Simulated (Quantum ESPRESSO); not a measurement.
# Which band structure is which?

ZrS₂ and HfS₂ in single layers of one structure, both calculated in Quantum ESPRESSO with the PBE functional. They differ in one element alone, Zr and Hf, which stand in one column of the periodic table. Each panel has its zero at its own valence-band top.

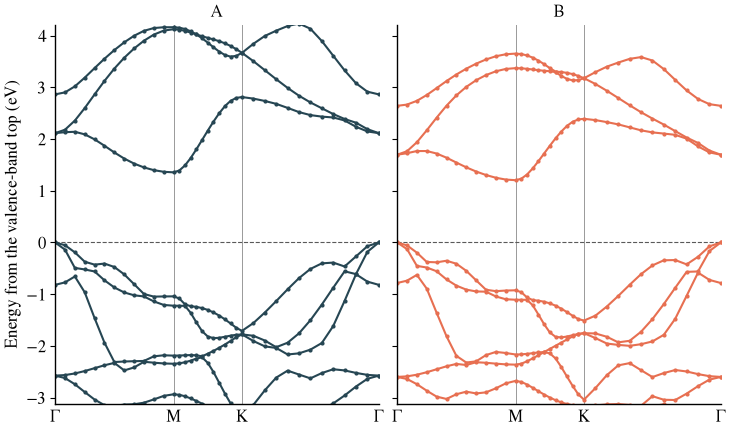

**Which panel shows which compound? The gap rises down the column in these runs.**

A is HfS₂ and B is ZrS₂.

| compound | a (Å) | gap on the path (eV) | kind | valence top | conduction bottom |
| --- | --- | --- | --- | --- | --- |
| ZrS₂ | 3.68 | 1.20 | indirect | Γ | M |
| HfS₂ | 3.65 | 1.36 | indirect | Γ | M |

Both gaps are indirect on this path. Spin–orbit coupling is left out, which matters most for the heaviest of them.

Measured cost of this study's runs, whether or not they are used above (Quantum ESPRESSO's pw.x, PBE, 3 atoms, cutoff 40 Ry), on shared hosts:

| run | formula | k-mesh | hardware | wall time |
| --- | --- | --- | --- | --- |
| SCF | ZrS2 | 12×12×1 | 4 MPI ranks of Intel Xeon Platinum 8488C (Sapphire Rapids) | 14 s |
| bands at fixed density | ZrS2 | – | 4 MPI ranks of Intel Xeon Platinum 8488C (Sapphire Rapids) | 14 s |
| SCF | HfS2 | 12×12×1 | 4 MPI ranks of Intel Xeon Platinum 8375C at 2.90GHz (Ice Lake) | 19 s |
| bands at fixed density | HfS2 | – | 4 MPI ranks of Intel Xeon Platinum 8375C at 2.90GHz (Ice Lake) | 18 s |

Each time is that of one step. Some steps read the files of earlier runs, which need not all be listed here.

[This study's Quantum ESPRESSO runs used version 7.5.]
